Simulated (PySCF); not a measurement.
NMR shielding calculation, with input and output: C₆H₄F₂

System: C₆H₄F₂ (1,2-difluorobenzene), SMILES Fc1ccccc1F.
Method: GIAO HCTH407/Sadlej pVTZ NMR shielding, non-relativistic, IEF-PCM dichloromethane (PySCF 2.14.0).

The geometry comes from this level: GFN2-xTB. It belongs to a series of runs on one base structure; here: solvent dichloromethane; HCTH407/Sadlej pVTZ; aux def2-universal-jkfit; guess atom. Figures and captions count atoms from 1; the log counts them from 0 in places.

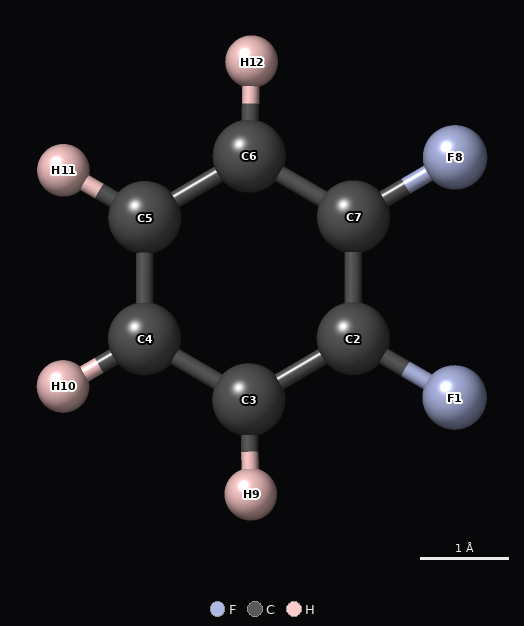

**Figure 1.** The input geometry (ball-and-stick view, seen on its broad side; atoms are numbered from 1 in the order of the input).

### The input
```
{"job": {"kind": "nmr", "xc": "HCTH407", "basis": "Sadlej pVTZ", "solvent": "dichloromethane", "pop": false, "scf": {"aux": "def2-universal-jkfit", "guess": "atom"}}, "charge": 0, "multiplicity": 1}
F      1.186685     2.402606     0.232395
C      0.584408     1.206886     0.115022
C     -0.795714     1.140661     0.050042
C     -1.412894    -0.092541    -0.071227
C     -0.655845    -1.250689    -0.127089
C      0.725392    -1.186428    -0.061188
C      1.343912     0.044858     0.059841
F      2.684715     0.109115     0.125048
H     -1.364939     2.055470     0.095856
H     -2.489141    -0.145705    -0.121322
H     -1.140274    -2.209836    -0.221737
H      1.334895    -2.075083    -0.101667
```

The first line tells a small driver script what to run in PySCF; the rest is the geometry in Å.

Run on 1 CPU thread, shared host.

Launch command:
```bash
OMP_NUM_THREADS=1 python <driver script> task.json out
```

### Log
```
final grid: 111944 points
cycle   1  E = -430.2435453522  dE =  2.108e+00  |g| = 1.288e+00  |ddm| = 1.297e+02
cycle   2  E = -429.4815628326  dE =  7.620e-01  |g| = 2.064e+00  |ddm| = 3.608e+01
cycle   3  E = -430.7159060373  dE = -1.234e+00  |g| = 3.637e-01  |ddm| = 1.227e+01
cycle   4  E = -430.7368349029  dE = -2.093e-02  |g| = 1.984e-01  |ddm| = 6.513e+00
cycle   5  E = -430.7466603108  dE = -9.825e-03  |g| = 4.323e-02  |ddm| = 4.072e+00
cycle   6  E = -430.7470588301  dE = -3.985e-04  |g| = 2.091e-02  |ddm| = 9.366e-01
cycle   7  E = -430.7471498932  dE = -9.106e-05  |g| = 1.798e-03  |ddm| = 3.235e-01
cycle   8  E = -430.7471506494  dE = -7.561e-07  |g| = 7.658e-04  |ddm| = 1.317e-01
cycle   9  E = -430.7471507680  dE = -1.186e-07  |g| = 2.901e-04  |ddm| = 1.322e-02
cycle  10  E = -430.7471507887  dE = -2.075e-08  |g| = 3.717e-05  |ddm| = 6.085e-03
cycle  11  E = -430.7471507891  dE = -3.132e-10  |g| = 6.301e-06  |ddm| = 7.889e-04
converged SCF energy = -430.7471507891

GIAO shielding tensors (ppm)
atom      isotropic    diamagn.    paramagn.     s11        s22        s33       span
  0 F      313.436     459.475    -146.039    245.743    292.064    402.501    156.757
  1 C       38.233     302.704    -264.470     -4.230     33.178     85.752     89.983
  2 C       74.306     257.239    -182.933      0.279     58.985    163.653    163.374
  3 C       67.951     245.962    -178.011    -21.968     56.013    169.808    191.776
  4 C       67.956     246.004    -178.048    -21.952     56.008    169.810    191.762
  5 C       74.277     257.236    -182.959      0.223     58.975    163.634    163.411
  6 C       38.221     302.748    -264.528     -4.313     33.212     85.762     90.075
  7 F      313.394     459.423    -146.030    245.757    292.011    402.412    156.655
  8 H       24.033      29.703      -5.671     20.672     23.927     27.499      6.828
  9 H       24.155      29.028      -4.873     20.703     24.623     27.138      6.435
 10 H       24.155      28.996      -4.842     20.701     24.624     27.138      6.438
 11 H       24.032      29.693      -5.660     20.670     23.924     27.503      6.833
```

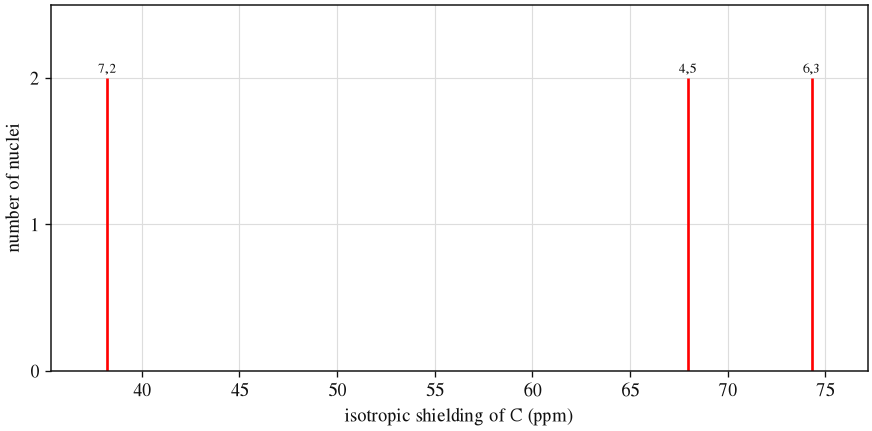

**Figure 2.** Isotropic shieldings of the carbon nuclei in this fixed geometry, labelled by atom number; shielding grows to the right, so chemical shift grows to the left. The least shielded is C7 (38.2 ppm), the most shielded C3 (74.3 ppm).

### Results in brief

- outcome: converged
- total energy: −430.747151 hartree
- HOMO: −6.39 eV
- LUMO: −1.61 eV
- dipole moment: 3.03 D
- isotropic shielding, F: 313.4 ppm
- isotropic shielding, C: 38.2 to 74.3 ppm
- isotropic shielding, H: 24.0 to 24.2 ppm
- wall time: 28 s
- peak memory: 0.99 GiB

Settings chosen away from the usual ones: solvent dichloromethane; HCTH407/Sadlej pVTZ; aux def2-universal-jkfit; guess atom.

Hardware: one thread of Arm Neoverse V2. The machine was shared with other jobs.
